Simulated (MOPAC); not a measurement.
## CH5Cl2GeN: geometry relaxation (part 1 of 2)

System: CH5Cl2GeN, SMILES [CH3][Ge]([NH2])([Cl])[Cl].
Method: AM1, closed shell (MOPAC 23.2.5).

The atoms were displaced at random from an optimised geometry.

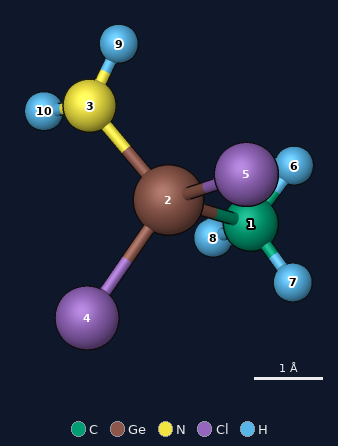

Figure 1. The starting structure (ball-and-stick view, seen at a tilt; atoms are numbered from 1 in the order of the input). Sticks mark near contacts. Bond lengths as drawn: Cl–Ge 2.13 to 2.14 Å, C–Ge 1.93 Å, C–H 1.09 Å, Ge–N 1.82 Å and H–N 0.98 to 1.01 Å.

**Summary**

| quantity | value |
| --- | --- |
| outcome | converged |
| total energy | −45.471169 hartree |
| dispersion energy | 0.000000 hartree |
| heat of formation | −92.70 kcal/mol |
| basis functions | 25 |
| largest force | 0.001 eV/Å |
| HOMO | −10.72 eV |
| LUMO | −0.90 eV |
| dipole moment | 3.39 D |
| hardware | 1 thread of Arm Neoverse V1, 24 GiB of memory available, shared host |
| peak memory | 0.072 GiB |

**Remarks**

MOPAC's energies along a path are heats of formation.

**Input (input.mop)**
```
GNORM=0.05 PRECISE BONDS DISP CYCLES=300 AM1 AUX(PRECISION=6) THREADS=1
job CH5Cl2GeN

C     -1.380884 1     0.040598 1     0.494784 1
Ge     0.220762 1     0.094752 1    -0.574444 1
N      1.836220 1    -0.267609 1     0.186371 1
Cl    -0.003074 1    -1.317969 1    -2.166212 1
Cl     0.414108 1     2.062692 1    -1.375357 1
H     -1.309831 1     0.755006 1     1.308452 1
H     -2.250776 1     0.280875 1    -0.121097 1
H     -1.514798 1    -0.955210 1     0.914484 1
H      2.152688 1     0.421238 1     0.859809 1
H      1.942354 1    -1.184931 1     0.512254 1
```

Launch command:
```bash
mopac input.mop
```

**What the program printed**
```
MOPAC v23.2.5
AM1 CALCULATION RESULTS

 *  AM1        - The AM1 Hamiltonian to be used
 *  PRECISE    - TIGHTER CRITERIA TO BE USED
 *  THREADS=1  - MULTI-THREADING NOT USED
 *  CYCLES=    - DO A MAXIMUM OF 300 STEPS
 *  GNORM      - EXIT WHEN GRADIENT NORM DROPS BELOW 0.050
 *  AUX        - OUTPUT AUXILIARY INFORMATION
 *  DISP       - PRINT DISPERSION AND HYDROGEN BOND ENERGIES
 *  BONDS      - FINAL BOND-ORDER MATRIX TO BE PRINTED
GNORM=0.05 PRECISE BONDS DISP CYCLES=300 AM1 AUX(PRECISION=6) THREADS=1
 job CH5Cl2GeN

   ATOM   CHEMICAL          X               Y               Z
  NUMBER   SYMBOL      (ANGSTROMS)     (ANGSTROMS)     (ANGSTROMS)

     1       C         -1.38088400  *   0.04059800  *   0.49478400  *
     2      Ge          0.22076200  *   0.09475200  *  -0.57444400  *
     3       N          1.83622000  *  -0.26760900  *   0.18637100  *
     4      Cl         -0.00307400  *  -1.31796900  *  -2.16621200  *
     5      Cl          0.41410800  *   2.06269200  *  -1.37535700  *
     6       H         -1.30983100  *   0.75500600  *   1.30845200  *
     7       H         -2.25077600  *   0.28087500  *  -0.12109700  *
     8       H         -1.51479800  *  -0.95521000  *   0.91448400  *
     9       H          2.15268800  *   0.42123800  *   0.85980900  *
    10       H          1.94235400  *  -1.18493100  *   0.51225400  *

          CARTESIAN COORDINATES

    NO.       ATOM           X           Y           Z

     1         C         -1.3809      0.0406      0.4948
     2        Ge          0.2208      0.0948     -0.5744
     3         N          1.8362     -0.2676      0.1864
     4        Cl         -0.0031     -1.3180     -2.1662
     5        Cl          0.4141      2.0627     -1.3754
     6         H         -1.3098      0.7550      1.3085
     7         H         -2.2508      0.2809     -0.1211
     8         H         -1.5148     -0.9552      0.9145
     9         H          2.1527      0.4212      0.8598
    10         H          1.9424     -1.1849      0.5123

           Empirical Formula: C H5 N Ge Cl2  =    10 atoms

      MOLECULAR POINT GROUP   :   Cs

      RHF CALCULATION, NO. OF DOUBLY OCCUPIED LEVELS = 16

          Geometry optimization using EF

          DIAGONAL MATRIX USED AS START HESSIAN
```

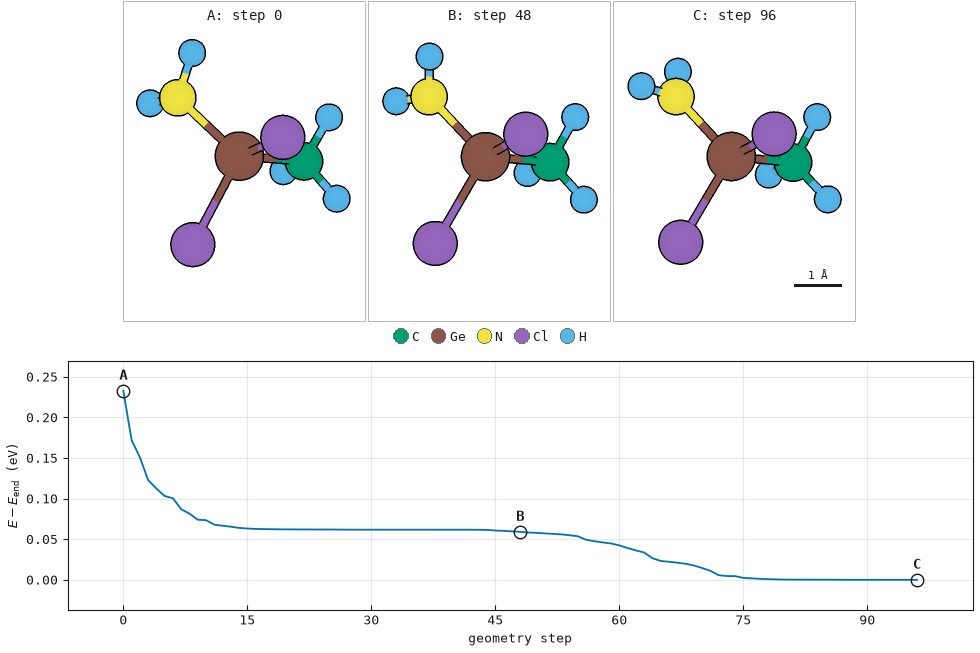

Figure 2. Frames of the relaxation (ball-and-stick view, seen at a tilt) above the curves, on which the letters mark them (steps are counted from 0).

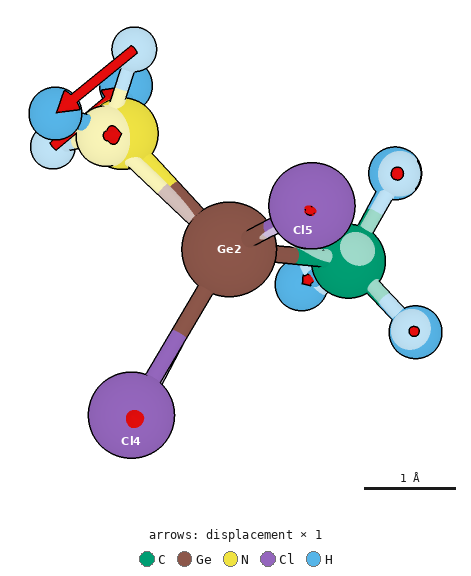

Figure 3. Start (faint) and end (solid) with the displacements as red arrows, at true length (ball-and-stick view, seen at a tilt). The two geometries are laid on each other by the best rigid fit. H9 moves most after the best rigid fit: 1.17 Å. By element the largest moves are H 1.17 Å, Cl 0.27 Å, N 0.25 Å, C 0.07 Å, Ge 0.07 Å. Among the contacts that change: C1–Ge2 1.927 → 1.970 Å, Ge2–N3 1.822 → 1.785 Å, N3–H9 1.014 → 0.980 Å, C1–H6 1.085 → 1.108 Å. Among the angles that change: C1–Ge2–N3 120.0° → 109.5°, Ge2–N3–H10 114.9° → 122.8°, Ge2–N3–H9 114.8° → 122.2°. The energy falls by 0.233 eV in 96 geometry steps. The largest force component goes from 1.2 to 0.00054 eV/Å. (Atoms are counted from 1 in the order of the input.)

```
 CYCLE:     1 TIME:   0.000 TIME LEFT:  2.00D  GRAD.:    60.427 HEAT: -87.32919
 CYCLE:     2 TIME:   0.008 TIME LEFT:  2.00D  GRAD.:    39.361 HEAT: -88.72977
 CYCLE:     3 TIME:   0.004 TIME LEFT:  2.00D  GRAD.:    38.418 HEAT: -89.21908
 CYCLE:     4 TIME:   0.000 TIME LEFT:  2.00D  GRAD.:    26.356 HEAT: -89.86448
 CYCLE:     5 TIME:   0.004 TIME LEFT:  2.00D  GRAD.:    22.934 HEAT: -90.10730
 CYCLE:     6 TIME:   0.004 TIME LEFT:  2.00D  GRAD.:    21.444 HEAT: -90.31800
 CYCLE:     7 TIME:   0.000 TIME LEFT:  2.00D  GRAD.:    27.888 HEAT: -90.38124
 CYCLE:     8 TIME:   0.004 TIME LEFT:  2.00D  GRAD.:    18.365 HEAT: -90.69313
 CYCLE:     9 TIME:   0.000 TIME LEFT:  2.00D  GRAD.:    16.633 HEAT: -90.81898
 CYCLE:    10 TIME:   0.004 TIME LEFT:  2.00D  GRAD.:     8.717 HEAT: -90.99135
 CYCLE:    11 TIME:   0.004 TIME LEFT:  2.00D  GRAD.:    18.286 HEAT: -91.00329
 CYCLE:    12 TIME:   0.000 TIME LEFT:  2.00D  GRAD.:     6.373 HEAT: -91.13318
 CYCLE:    13 TIME:   0.004 TIME LEFT:  2.00D  GRAD.:     4.743 HEAT: -91.16205
 CYCLE:    14 TIME:   0.000 TIME LEFT:  2.00D  GRAD.:     3.794 HEAT: -91.18883
 CYCLE:    15 TIME:   0.004 TIME LEFT:  2.00D  GRAD.:     3.411 HEAT: -91.22377
 CYCLE:    16 TIME:   0.000 TIME LEFT:  2.00D  GRAD.:     2.583 HEAT: -91.24074
 CYCLE:    17 TIME:   0.004 TIME LEFT:  2.00D  GRAD.:     2.459 HEAT: -91.25250
 CYCLE:    18 TIME:   0.000 TIME LEFT:  2.00D  GRAD.:     1.370 HEAT: -91.25729
 CYCLE:    19 TIME:   0.004 TIME LEFT:  2.00D  GRAD.:     1.208 HEAT: -91.26051
 CYCLE:    20 TIME:   0.000 TIME LEFT:  2.00D  GRAD.:     0.941 HEAT: -91.26405
 CYCLE:    21 TIME:   0.004 TIME LEFT:  2.00D  GRAD.:     0.780 HEAT: -91.26552
 CYCLE:    22 TIME:   0.000 TIME LEFT:  2.00D  GRAD.:     0.700 HEAT: -91.26694
 CYCLE:    23 TIME:   0.004 TIME LEFT:  2.00D  GRAD.:     0.627 HEAT: -91.26796
 CYCLE:    24 TIME:   0.000 TIME LEFT:  2.00D  GRAD.:     0.544 HEAT: -91.26873
 CYCLE:    25 TIME:   0.004 TIME LEFT:  2.00D  GRAD.:     0.523 HEAT: -91.26928
 CYCLE:    26 TIME:   0.000 TIME LEFT:  2.00D  GRAD.:     0.589 HEAT: -91.26999
 CYCLE:    27 TIME:   0.004 TIME LEFT:  2.00D  GRAD.:     0.729 HEAT: -91.27110
 CYCLE:    28 TIME:   0.000 TIME LEFT:  2.00D  GRAD.:     0.790 HEAT: -91.27249
 CYCLE:    29 TIME:   0.004 TIME LEFT:  2.00D  GRAD.:     0.583 HEAT: -91.27367
 CYCLE:    30 TIME:   0.000 TIME LEFT:  2.00D  GRAD.:     0.318 HEAT: -91.27396
 CYCLE:    31 TIME:   0.004 TIME LEFT:  2.00D  GRAD.:     0.154 HEAT: -91.27406
 CYCLE:    32 TIME:   0.000 TIME LEFT:  2.00D  GRAD.:     0.073 HEAT: -91.27409
 CYCLE:    33 TIME:   0.004 TIME LEFT:  2.00D  GRAD.:     0.061 HEAT: -91.27410
 CYCLE:    34 TIME:   0.000 TIME LEFT:  2.00D  GRAD.:     0.053 HEAT: -91.27410
 CYCLE:    35 TIME:   0.004 TIME LEFT:  2.00D  GRAD.:     0.062 HEAT: -91.27411
 CYCLE:    36 TIME:   0.000 TIME LEFT:  2.00D  GRAD.:     0.071 HEAT: -91.27413
 CYCLE:    37 TIME:   0.004 TIME LEFT:  2.00D  GRAD.:     0.072 HEAT: -91.27414
 CYCLE:    38 TIME:   0.000 TIME LEFT:  2.00D  GRAD.:     0.066 HEAT: -91.27415
 CYCLE:    39 TIME:   0.000 TIME LEFT:  2.00D  GRAD.:     0.079 HEAT: -91.27416
 CYCLE:    40 TIME:   0.004 TIME LEFT:  2.00D  GRAD.:     0.186 HEAT: -91.27419
 CYCLE:    41 TIME:   0.004 TIME LEFT:  2.00D  GRAD.:     0.198 HEAT: -91.27423
 CYCLE:    42 TIME:   0.000 TIME LEFT:  2.00D  GRAD.:     0.344 HEAT: -91.27458
 CYCLE:    43 TIME:   0.004 TIME LEFT:  2.00D  GRAD.:     0.270 HEAT: -91.27472
 CYCLE:    44 TIME:   0.004 TIME LEFT:  2.00D  GRAD.:     1.463 HEAT: -91.27639
 CYCLE:    45 TIME:   0.000 TIME LEFT:  2.00D  GRAD.:     2.519 HEAT: -91.27869
 CYCLE:    46 TIME:   0.004 TIME LEFT:  2.00D  GRAD.:     3.717 HEAT: -91.29823
 CYCLE:    47 TIME:   0.008 TIME LEFT:  2.00D  GRAD.:     3.375 HEAT: -91.30758
 CYCLE:    48 TIME:   0.000 TIME LEFT:  2.00D  GRAD.:     1.998 HEAT: -91.32068
 CYCLE:    49 TIME:   0.004 TIME LEFT:  2.00D  GRAD.:     1.419 HEAT: -91.33578
 CYCLE:    50 TIME:   0.000 TIME LEFT:  2.00D  GRAD.:     5.528 HEAT: -91.35439
 CYCLE:    51 TIME:   0.004 TIME LEFT:  2.00D  GRAD.:     5.521 HEAT: -91.36389
 CYCLE:    52 TIME:   0.004 TIME LEFT:  2.00D  GRAD.:     8.349 HEAT: -91.37996
 CYCLE:    53 TIME:   0.004 TIME LEFT:  2.00D  GRAD.:     3.290 HEAT: -91.39360
 CYCLE:    54 TIME:   0.000 TIME LEFT:  2.00D  GRAD.:     5.132 HEAT: -91.40866
 CYCLE:    55 TIME:   0.004 TIME LEFT:  2.00D  GRAD.:     5.749 HEAT: -91.43200
 CYCLE:    56 TIME:   0.004 TIME LEFT:  2.00D  GRAD.:     9.145 HEAT: -91.46233
 CYCLE:    57 TIME:   0.000 TIME LEFT:  2.00D  GRAD.:    11.027 HEAT: -91.56269
 CYCLE:    58 TIME:   0.008 TIME LEFT:  2.00D  GRAD.:     7.995 HEAT: -91.60158
 CYCLE:    59 TIME:   0.000 TIME LEFT:  2.00D  GRAD.:     1.759 HEAT: -91.63588
 CYCLE:    60 TIME:   0.004 TIME LEFT:  2.00D  GRAD.:     2.075 HEAT: -91.66566
 CYCLE:    61 TIME:   0.004 TIME LEFT:  2.00D  GRAD.:     4.776 HEAT: -91.72040
 CYCLE:    62 TIME:   0.000 TIME LEFT:  2.00D  GRAD.:    12.841 HEAT: -91.79487
 CYCLE:    63 TIME:   0.004 TIME LEFT:  2.00D  GRAD.:    17.040 HEAT: -91.86328
 CYCLE:    64 TIME:   0.004 TIME LEFT:  2.00D  GRAD.:    13.982 HEAT: -91.92211
 CYCLE:    65 TIME:   0.000 TIME LEFT:  2.00D  GRAD.:     4.355 HEAT: -92.08381
 CYCLE:    66 TIME:   0.004 TIME LEFT:  2.00D  GRAD.:    10.396 HEAT: -92.16104
 CYCLE:    67 TIME:   0.004 TIME LEFT:  2.00D  GRAD.:     8.764 HEAT: -92.18514
 CYCLE:    68 TIME:   0.004 TIME LEFT:  2.00D  GRAD.:     5.737 HEAT: -92.21062
 CYCLE:    69 TIME:   0.004 TIME LEFT:  2.00D  GRAD.:     2.004 HEAT: -92.24196
 CYCLE:    70 TIME:   0.000 TIME LEFT:  2.00D  GRAD.:     3.210 HEAT: -92.28832
 CYCLE:    71 TIME:   0.004 TIME LEFT:  2.00D  GRAD.:     7.545 HEAT: -92.36246
 CYCLE:    72 TIME:   0.004 TIME LEFT:  2.00D  GRAD.:    11.018 HEAT: -92.44068
 CYCLE:    73 TIME:   0.000 TIME LEFT:  2.00D  GRAD.:     3.150 HEAT: -92.56585
 CYCLE:    74 TIME:   0.004 TIME LEFT:  2.00D  GRAD.:     7.468 HEAT: -92.59029
 CYCLE:    75 TIME:   0.004 TIME LEFT:  2.00D  GRAD.:     7.033 HEAT: -92.59341
 CYCLE:    76 TIME:   0.000 TIME LEFT:  2.00D  GRAD.:     2.971 HEAT: -92.64284
 CYCLE:    77 TIME:   0.004 TIME LEFT:  2.00D  GRAD.:     4.208 HEAT: -92.65554
 CYCLE:    78 TIME:   0.000 TIME LEFT:  2.00D  GRAD.:     3.413 HEAT: -92.66919
 CYCLE:    79 TIME:   0.004 TIME LEFT:  2.00D  GRAD.:     4.631 HEAT: -92.67872
 CYCLE:    80 TIME:   0.000 TIME LEFT:  2.00D  GRAD.:     3.526 HEAT: -92.68561
 CYCLE:    81 TIME:   0.004 TIME LEFT:  2.00D  GRAD.:     1.034 HEAT: -92.69114
 CYCLE:    82 TIME:   0.000 TIME LEFT:  2.00D  GRAD.:     1.027 HEAT: -92.69201
 CYCLE:    83 TIME:   0.004 TIME LEFT:  2.00D  GRAD.:     1.129 HEAT: -92.69278
 CYCLE:    84 TIME:   0.000 TIME LEFT:  2.00D  GRAD.:     1.007 HEAT: -92.69313
 CYCLE:    85 TIME:   0.004 TIME LEFT:  2.00D  GRAD.:     0.811 HEAT: -92.69358
 CYCLE:    86 TIME:   0.000 TIME LEFT:  2.00D  GRAD.:     0.853 HEAT: -92.69421
 CYCLE:    87 TIME:   0.004 TIME LEFT:  2.00D  GRAD.:     0.735 HEAT: -92.69558
 CYCLE:    88 TIME:   0.004 TIME LEFT:  2.00D  GRAD.:     0.626 HEAT: -92.69639
 CYCLE:    89 TIME:   0.000 TIME LEFT:  2.00D  GRAD.:     0.501 HEAT: -92.69718
 CYCLE:    90 TIME:   0.004 TIME LEFT:  2.00D  GRAD.:     0.251 HEAT: -92.69749
 CYCLE:    91 TIME:   0.000 TIME LEFT:  2.00D  GRAD.:     0.183 HEAT: -92.69752
 CYCLE:    92 TIME:   0.004 TIME LEFT:  2.00D  GRAD.:     0.173 HEAT: -92.69759
 CYCLE:    93 TIME:   0.000 TIME LEFT:  2.00D  GRAD.:     0.171 HEAT: -92.69765
 CYCLE:    94 TIME:   0.004 TIME LEFT:  2.00D  GRAD.:     0.202 HEAT: -92.69780
 CYCLE:    95 TIME:   0.000 TIME LEFT:  2.00D  GRAD.:     0.145 HEAT: -92.69788
 CYCLE:    96 TIME:   0.004 TIME LEFT:  2.00D  GRAD.:     0.053 HEAT: -92.69797
 CYCLE:    97 TIME:   0.000 TIME LEFT:  2.00D  GRAD.:     0.034 HEAT: -92.69800

     GRADIENT =  0.03368 IS LESS THAN CUTOFF =  0.05000

 -------------------------------------------------------------------------------
 GNORM=0.05 PRECISE BONDS DISP CYCLES=300 AM1 AUX(PRECISION=6) THREADS=1
 job CH5Cl2GeN

     GEOMETRY OPTIMISED USING EIGENVECTOR FOLLOWING (EF).
     SCF FIELD WAS ACHIEVED

                              AM1 CALCULATION

          FINAL HEAT OF FORMATION =        -92.69800 KCAL/MOL =    -387.84841 KJ/MOL

          TOTAL ENERGY            =     -28533.58921 KCAL/MOL = ELECTRONIC ENERGY + CORE-CORE REPULSION
          ENERGY OF ATOMS         =      28440.89122 KCAL/MOL
                              SUM =        -92.69800 KCAL/MOL
          DISPERSION ENERGY       =          0.00000 KCAL/MOL
                              SUM =        -92.69800 KCAL/MOL = FINAL HEAT OF FORMATION

          TOTAL ENERGY            =      -1237.33354 EV
          ELECTRONIC ENERGY       =      -3348.80362 EV
          CORE-CORE REPULSION     =       2111.47008 EV
          COSMO AREA              =        143.56 SQUARE ANGSTROMS
          COSMO VOLUME            =        138.21 CUBIC ANGSTROMS

          GRADIENT NORM           =          0.03368          =       0.01065 PER ATOM
          IONIZATION POTENTIAL    =         10.722735 EV
          HOMO LUMO ENERGIES (EV) =        -10.723 -0.903
          NO. OF FILLED LEVELS    =         16
          MOLECULAR WEIGHT        =        174.5532         POINT GROUP:  Cs

          MOLECULAR DIMENSIONS (Angstroms)

            Atom       Atom       Distance
            H     9    H     7     4.88260
            H     8   Cl     5     4.06951
            H     6   Cl     4     4.01411

          SCF CALCULATIONS        =        116

          WALL-CLOCK TIME         =      0.242 SECONDS
          COMPUTATION TIME        =      0.236 SECONDS

   ATOM   CHEMICAL          X               Y               Z
  NUMBER   SYMBOL      (ANGSTROMS)     (ANGSTROMS)     (ANGSTROMS)
```
